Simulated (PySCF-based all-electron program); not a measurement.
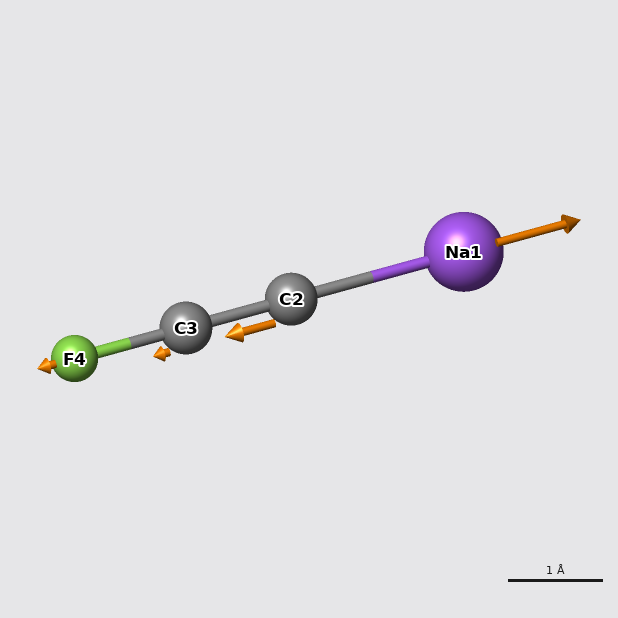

Arrows show the forces on the atoms, 0.5 Å of arrow for 1 eV/Å; forces under a tenth of the largest aren't drawn. Level of theory: PBE, all-electron, scalar-relativistic (Koelling-Harmon), large uncontracted Gaussian sets (PySCF-based all-electron program).

**On which atom is the force largest, and how large is it?**

On Na1: 1.96 eV/Å.

**Which bond do the forces act along most?**

Na1–C2, now 2.007 Å: the forces push its atoms apart, so a first step downhill lengthens it.

List the force components in the frame of the picture (x right, y up, z towards the viewer), in eV/Å.

```json
{"atom": "Na1", "Fx": "1.80", "Fy": "0.49", "Fz": "−0.61"}
{"atom": "C2", "Fx": "−1.07", "Fy": "−0.29", "Fz": "0.36"}
{"atom": "C3", "Fx": "−0.35", "Fy": "−0.09", "Fz": "0.12"}
{"atom": "F4", "Fx": "−0.38", "Fy": "−0.11", "Fz": "0.13"}
```
